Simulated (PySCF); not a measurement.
**NMR shielding calculation of C3H2F3O3S (charge −1)**

System: C3H2F3O3S, charge −1.
Method: GIAO PBE0/pcSseg-1 NMR shielding, non-relativistic, gas phase (PySCF 2.14.0).

The geometry comes from this level: GFN2-xTB, MD frame at 250 fs, 400 K. It belongs to a series of runs on one base structure; here: MD frame at 250 fs, 400 K. Figures and captions count atoms from 1; the log counts them from 0 in places.

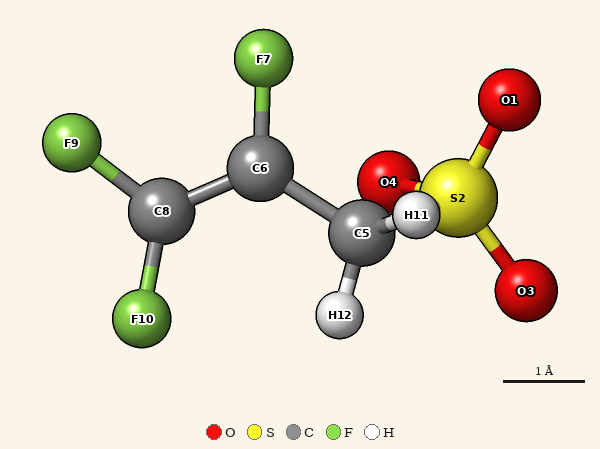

*The structure as given in the input (ball-and-stick view, seen at a tilt; atoms are numbered from 1 in the order of the input).*

Bond lengths as drawn: C–C 1.37 to 1.50 Å, C–F 1.35 to 1.40 Å, C–H 1.05 to 1.10 Å, C–S 1.92 Å and O–S 1.44 to 1.48 Å.

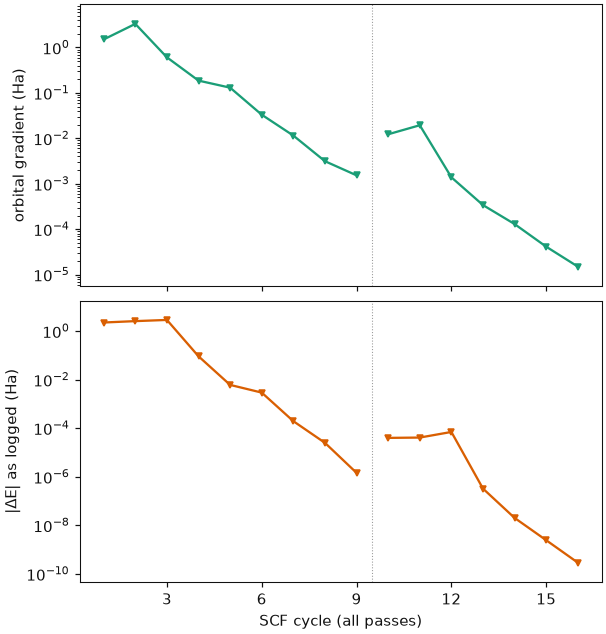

*Convergence of the self-consistent field: orbital gradient and size of the energy change against the SCF cycle. The dotted line marks the change from a coarse to the final integration grid.*

The first 9 cycles use a coarse grid, the final grid takes over at cycle 10, and the field converges after 16 cycles in all.

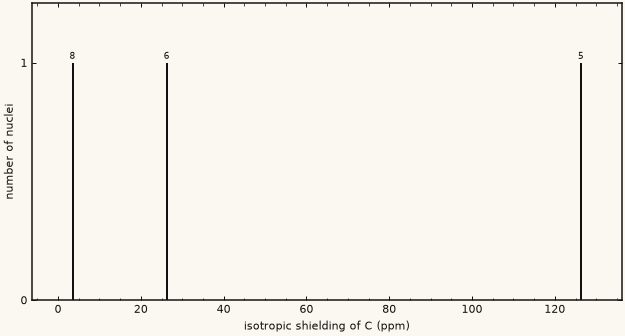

*Isotropic shieldings of the carbon nuclei in this fixed geometry, labelled by atom number; shielding grows to the right, so chemical shift grows to the left.*

The least shielded is C8 (3.5 ppm), the most shielded C5 (126.3 ppm).

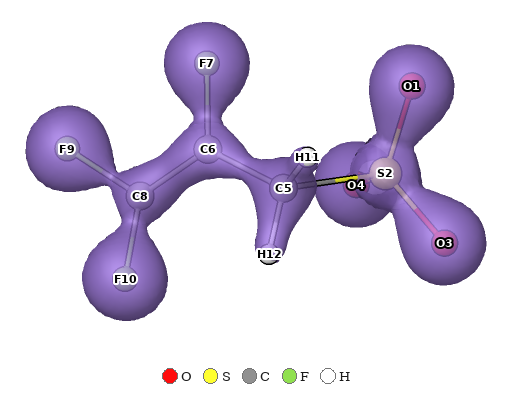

*Isosurface of the electron density at 1.5 e/Å³ (purple), seen at a tilt.*

At this value the surface falls into two separate pieces. It is pinched off along the C–S (1.92 Å) contacts. On the grid the lowest density along these lines, outside the cores, is 1.7 e/Å³ (C–F, 1.35 Å), 2.2 e/Å³ (C–C, 1.37 Å), 2 e/Å³ (S–O, 1.44 Å) and 1.1 e/Å³ (C–S, 1.92 Å).

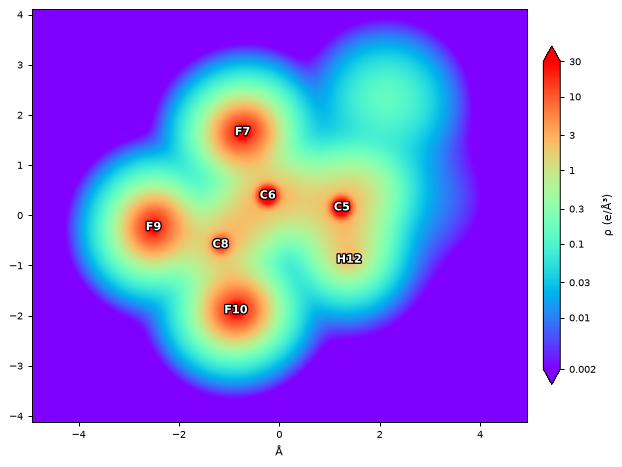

*Electron density on the plane of atoms C6, C5 and H12.*

Atoms in the plane: C, F and H. C–F (1.35 Å): ρ is about 2.2 e/Å³ halfway, with its minimum of 1.7 e/Å³ about 0.5 Å from C. C–F (1.40 Å): ρ is about 2 e/Å³ halfway, with its minimum of 1.6 e/Å³ about 0.5 Å from C.

These pictures come from the run below.

The input
```
{"job": {"kind": "nmr", "xc": "PBE0", "basis": "pcSseg-1", "pop": false}, "charge": -1, "multiplicity": 1}
O     -2.081700     1.549100     1.332600
S     -1.960600     0.538400     0.307600
O     -2.773500     0.680700    -0.871600
O     -2.111100    -0.846700     0.808600
C     -0.123200     0.705900    -0.222300
C      0.715200    -0.077100     0.738500
F      0.734600     0.245300     2.057000
C      1.402000    -1.213400     0.418800
F      2.330700    -1.678600     1.359800
F      1.644500    -1.548500    -0.871400
H     -0.056100     1.801100    -0.230300
H      0.047000     0.305500    -1.178100
```

The first line tells a small driver script what to run in PySCF; the rest is the geometry in Å.

Run as:
```bash
OMP_NUM_THREADS=1 python <driver script> task.json out
```

What the program printed
```
coarse grid: 12640 points
cycle   1  E = -1037.4899941149  dE =  2.250e+00  |g| = 1.503e+00  |ddm| = 3.615e+00
cycle   2  E = -1034.9247116136  dE =  2.565e+00  |g| = 3.303e+00  |ddm| = 4.364e+00
cycle   3  E = -1037.7950215337  dE = -2.870e+00  |g| = 6.063e-01  |ddm| = 3.960e+00
cycle   4  E = -1037.8862046092  dE = -9.118e-02  |g| = 1.864e-01  |ddm| = 7.041e-01
cycle   5  E = -1037.8922552271  dE = -6.051e-03  |g| = 1.303e-01  |ddm| = 2.997e-01
cycle   6  E = -1037.8951701559  dE = -2.915e-03  |g| = 3.309e-02  |ddm| = 1.223e-01
cycle   7  E = -1037.8953641719  dE = -1.940e-04  |g| = 1.149e-02  |ddm| = 3.747e-02
cycle   8  E = -1037.8953890261  dE = -2.485e-05  |g| = 3.139e-03  |ddm| = 1.105e-02
cycle   9  E = -1037.8953904661  dE = -1.440e-06  |g| = 1.532e-03  |ddm| = 3.811e-03
final grid: 124552 points
cycle  10  E = -1038.0080419885  dE = -3.975e-05  |g| = 1.228e-02  |ddm| = 2.688e-02
cycle  11  E = -1038.0080010211  dE =  4.097e-05  |g| = 1.941e-02  |ddm| = 2.537e-02
cycle  12  E = -1038.0080708075  dE = -6.979e-05  |g| = 1.388e-03  |ddm| = 1.540e-02
cycle  13  E = -1038.0080711308  dE = -3.233e-07  |g| = 3.394e-04  |ddm| = 1.509e-03
cycle  14  E = -1038.0080711509  dE = -2.006e-08  |g| = 1.297e-04  |ddm| = 3.424e-04
cycle  15  E = -1038.0080711533  dE = -2.420e-09  |g| = 4.121e-05  |ddm| = 1.020e-04
cycle  16  E = -1038.0080711536  dE = -2.888e-10  |g| = 1.503e-05  |ddm| = 4.187e-05
converged SCF energy = -1038.0080711536

GIAO shielding tensors (ppm)
atom      isotropic    diamagn.    paramagn.     s11        s22        s33       span
  0 O       77.112     401.533    -324.421     20.299     66.700    144.336    124.037
  1 S      182.836    1048.597    -865.761     51.088    236.053    261.369    210.281
  2 O       81.544     400.541    -318.996     15.912     80.409    148.313    132.401
  3 O       73.399     403.717    -330.319     30.733     52.539    136.924    106.191
  4 C      126.316     257.003    -130.686    102.021    110.264    166.665     64.644
  5 C       26.244     251.498    -225.254    -25.450     26.356     77.827    103.278
  6 F      316.555     473.476    -156.921    242.078    299.144    408.443    166.365
  7 C        3.493     253.412    -249.918    -68.162     29.078     49.564    117.727
  8 F      277.578     470.867    -193.289    218.036    287.864    326.834    108.798
  9 F      299.647     475.637    -175.990    226.690    315.750    356.502    129.813
 10 H       27.980      31.810      -3.830     25.186     27.764     30.990      5.803
 11 H       29.352      35.320      -5.968     25.688     30.197     32.171      6.483
```

Results in brief

```csv
quantity,value
outcome,converged
total energy,−1038.008071 hartree
HOMO,−2.27 eV
LUMO,2.79 eV
"isotropic shielding, O",73.4 to 81.5 ppm
"isotropic shielding, S",182.8 ppm
"isotropic shielding, C",3.5 to 126.3 ppm
"isotropic shielding, F",277.6 to 316.6 ppm
"isotropic shielding, H",28.0 to 29.4 ppm
hardware,"1 CPU thread, shared host"
wall time,51 s
peak memory,0.83 GiB
```

Hardware used: one thread of Arm Neoverse N1. The machine was shared with other jobs.
